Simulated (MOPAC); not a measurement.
# C2H3BS (SMILES C=C1BS1) at MNDO (COSMO dmf)

What is the adiabatic singlet–triplet gap of C2H3BS at MNDO (COSMO dmf)? 

The results are computed with MOPAC 23.2.5.

7 further runs of the same task are left out: 2 that didn't finish, 5 set aside as unsound or not needed.

## Step 1: Starting point

C2H3BS has 7 atoms, charge 0, and is taken as a singlet. As SMILES, `C=C1BS1`. Geometry: relaxed at GFN2-xTB. The run starts from this shape.

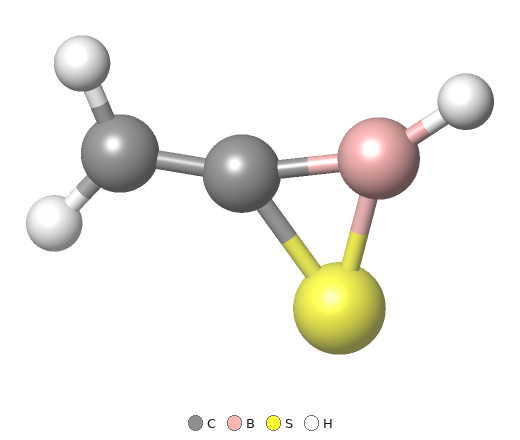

The structure, seen from a chosen angle (carbon grey, boron pink, sulfur yellow, hydrogen white).

## Step 2: An optimisation with harmonic vibrations at MNDO (COSMO dmf)

The input, calc.mop:

```
GNORM=0.05 CYCLES=200 CHARGE=0 EPS=37.2 FOCK EF MNDO AUX(PRECISION=9) THREADS=1


C     0.000000  0    0.000000  0    0.000000  0   0   0   0
C     1.316469  1    0.000000  0    0.000000  0   1   0   0
B     1.483565  1  163.506170  1    0.000000  0   2   1   0
S     1.757468  1   67.360740  1 -179.932120  1   3   2   1
H     1.077841  1  123.170080  1  179.948200  1   1   2   3
H     1.078310  1  116.974230  1 -179.971360  1   1   5   2
H     1.151544  1  152.899790  1   -0.069330  1   3   2   1

MNDO THERMO EPS=37.2 OLDGEO FORCE AUX(PRECISION=6) THREADS=1
vibrations at the optimised geometry
```

Launch:

```
mopac calc.mop
```

calc.out:

```text
MOPAC v23.2.5
MNDO CALCULATION RESULTS
[...]
 *  GNORM      - EXIT WHEN GRADIENT NORM DROPS BELOW 0.050
[...]
           Empirical Formula: C2 H3 B S  =     7 atoms
      MOLECULAR POINT GROUP   :   Cs
[...]
 CYCLE:     1 TIME:   0.008 TIME LEFT:  2.00D  GRAD.:    80.084 HEAT:  41.14482
[...]
 CYCLE:    18 TIME:   0.004 TIME LEFT:  2.00D  GRAD.:     0.049 HEAT:  37.65923
[...]
     SCF FIELD WAS ACHIEVED
[...]
          FINAL HEAT OF FORMATION =         37.65923 KCAL/MOL =     157.56621 KJ/MOL
          VAN DER WAALS AREA      =        107.56 SQUARE ANGSTROMS
          DIELECTRIC ENERGY       =         -0.04159 EV
          COSMO AREA              =        107.56 SQUARE ANGSTROMS
          COSMO VOLUME            =         92.94 CUBIC ANGSTROMS
          GRADIENT NORM           =          0.04924          =       0.01861 PER ATOM
          IONIZATION POTENTIAL    =          9.411632 EV
          HOMO LUMO ENERGIES (EV) =         -9.412 -0.110
          NO. OF FILLED LEVELS    =         10
          MOLECULAR WEIGHT        =         69.9157         POINT GROUP:  Cs
[...]
              NET ATOMIC CHARGES AND DIPOLE CONTRIBUTIONS
  ATOM NO.   TYPE          CHARGE      No. of ELECS.   s-Pop       p-Pop
    1          C           0.074954        3.9250     1.22051     2.70454
    2          C          -0.329672        4.3297     1.22215     3.10752
    3          B          -0.059429        3.0594     1.22879     1.83063
    4          S           0.129510        5.8705     1.84622     4.02427
    5          H           0.052814        0.9472     0.94719
    6          H           0.057691        0.9423     0.94231
    7          H           0.074133        0.9259     0.92587
 DIPOLE           X         Y         Z       TOTAL
 POINT-CHG.    -0.339    -0.322     0.000     0.467
 HYBRID        -0.679     1.133    -0.001     1.321
 SUM           -1.018     0.811    -0.001     1.301
 FOCK MATRIX
[...]
          CARTESIAN COORDINATES
    NO.       ATOM           X           Y           Z
     1         C          0.0000      0.0000      0.0000
     2         C          1.3270      0.0000      0.0000
     3         B          2.6998      0.5413      0.0000
     4         S          2.6431     -1.1469      0.0005
     5         H         -0.6006     -0.9096      0.0001
     6         H         -0.5818      0.9220     -0.0001
     7         H          3.3780      1.4633     -0.0002
           Empirical Formula: C2 H3 B S  =     7 atoms
      MOLECULAR POINT GROUP   :   Cs
[...]
 DIPOLE           X         Y         Z       TOTAL
 POINT-CHG.    -0.331    -0.325     0.000     0.464
 HYBRID        -0.679     1.133    -0.001     1.321
 SUM           -1.010     0.808    -0.001     1.293
          GRADIENT NORM =   0.23171
[...]
 FREQUENCY           340.70         C 1 -- C 2         +26.9% (190.5%)      0.0%
[...]
 FREQUENCY           409.67         C 1 -- C 2         +39.1% (111.0%)      0.0%
[...]
 FREQUENCY          1928.07         C 1 -- C 2         +41.1% ( 95.8%)    100.0%
[...]
 * JOB ENDED NORMALLY *
[...]
```

Wall time 0.38 s (1 thread of Intel Xeon Platinum 8259CL at 2.50GHz (Skylake/Cascade Lake), shared host).

## Step 3: The triplet at the same level

The input, run.mop:

```
MNDO EPS=37.2 TRIPLET GNORM=0.05 FOCK CYCLES=200 EF UHF AUX(PRECISION=9) THREADS=1
optimise+frequencies of C2H3BS

C     0.000000  0    0.000000  0    0.000000  0   0   0   0
C     1.316469  1    0.000000  0    0.000000  0   1   0   0
B     1.483565  1  163.506170  1    0.000000  0   2   1   0
S     1.757468  1   67.360740  1 -179.932120  1   3   2   1
H     1.077841  1  123.170080  1  179.948200  1   1   2   3
H     1.078310  1  116.974230  1 -179.971360  1   1   5   2
H     1.151544  1  152.899790  1   -0.069330  1   3   2   1

MNDO THERMO OLDGEO TRIPLET EPS=37.2 FORCE UHF THREADS=1 AUX(PRECISION=6)
vibrations at the optimised geometry
```

Launch:

```
mopac run.mop
```

run.out, cut to the lines that bear on the results:

```text
MOPAC v23.2.5
MNDO CALCULATION RESULTS
[...]
 *  GNORM      - EXIT WHEN GRADIENT NORM DROPS BELOW 0.050
[...]
           Empirical Formula: C2 H3 B S  =     7 atoms
      MOLECULAR POINT GROUP   :   Cs
[...]
 CYCLE:     1 TIME:   0.016 TIME LEFT:  2.00D  GRAD.:   224.373 HEAT:  82.19851
[...]
 CYCLE:    56 TIME:   0.008 TIME LEFT:  2.00D  GRAD.:     0.050 HEAT:  57.82861
[...]
     SCF FIELD WAS ACHIEVED
[...]
          FINAL HEAT OF FORMATION =         57.82861 KCAL/MOL =     241.95492 KJ/MOL
          VAN DER WAALS AREA      =        108.44 SQUARE ANGSTROMS
          DIELECTRIC ENERGY       =         -0.02323 EV
          COSMO AREA              =        108.44 SQUARE ANGSTROMS
          COSMO VOLUME            =         93.51 CUBIC ANGSTROMS
          GRADIENT NORM           =          0.04974          =       0.01880 PER ATOM
          IONIZATION POTENTIAL    =          9.178358 EV
          ALPHA SOMO LUMO (EV)    =         -9.178  0.831
          BETA  SOMO LUMO (EV)    =        -11.273 -0.774
          NO. OF ALPHA ELECTRONS  =         11
          NO. OF BETA  ELECTRONS  =          9
          MOLECULAR WEIGHT        =         69.9157         POINT GROUP:  Cs
[...]
              NET ATOMIC CHARGES AND DIPOLE CONTRIBUTIONS
  ATOM NO.   TYPE          CHARGE      No. of ELECS.   s-Pop       p-Pop
    1          C          -0.027523        4.0275     1.23904     2.78848
    2          C          -0.272776        4.2728     1.24119     3.03159
    3          B          -0.125699        3.1257     1.22178     1.90392
    4          S           0.220093        5.7799     1.85192     3.92799
    5          H           0.060734        0.9393     0.93927
    6          H           0.060879        0.9391     0.93912
    7          H           0.084292        0.9157     0.91571
 DIPOLE           X         Y         Z       TOTAL
 POINT-CHG.     0.375    -1.003     0.004     1.071
 HYBRID        -0.603     1.084    -0.003     1.241
 SUM           -0.227     0.082     0.001     0.242
 FOCK MATRIX
[...]
 DIPOLE           X         Y         Z       TOTAL
 POINT-CHG.     0.375    -1.003     0.004     1.071
 HYBRID        -0.603     1.084    -0.003     1.241
 SUM           -0.227     0.082     0.001     0.242
          GRADIENT NORM =   0.15066
[...]
 FREQUENCY           323.93         C 1 -- C 2         +24.9% (146.1%)      0.0%
[...]
 * JOB ENDED NORMALLY *
[...]
```

Run time: 0.75 s. Hardware: 1 thread of Intel Xeon Platinum 8259CL at 2.50GHz (Skylake/Cascade Lake), shared host.

## Step 4: What came out

At MNDO (COSMO dmf):

| quantity | value |
| --- | --- |
| singlet: HOMO energy | -9.41 eV |
| singlet: LUMO energy | -0.11 eV |
| singlet: HOMO–LUMO gap | 9.30 eV |
| singlet: heat of formation | 37.7 kcal/mol |
| singlet: lowest harmonic wavenumber | 341 cm⁻¹ |
| singlet: highest harmonic wavenumber | 3419 cm⁻¹ |
| singlet: zero-point energy | 126.4 kJ/mol |
| triplet: HOMO energy (over α and β) | -9.18 eV |
| triplet: LUMO energy (over α and β) | -0.77 eV |
| triplet: heat of formation | 57.8 kcal/mol |
| triplet: ⟨S²⟩ | 2.021 |
| triplet: lowest harmonic wavenumber | 324 cm⁻¹ |
| triplet: highest harmonic wavenumber | 3432 cm⁻¹ |
| triplet: zero-point energy | 120.2 kJ/mol |
| adiabatic energy of the triplet above the singlet (no zero-point term) | 0.875 eV |

What this shows: The adiabatic energy of the triplet above the singlet (no zero-point term) is 0.87 eV (84.4 kJ/mol). All 15 modes (singlet) are real, so the shape is a minimum at this level. All 15 modes (triplet) are real, so the shape is a minimum at this level.
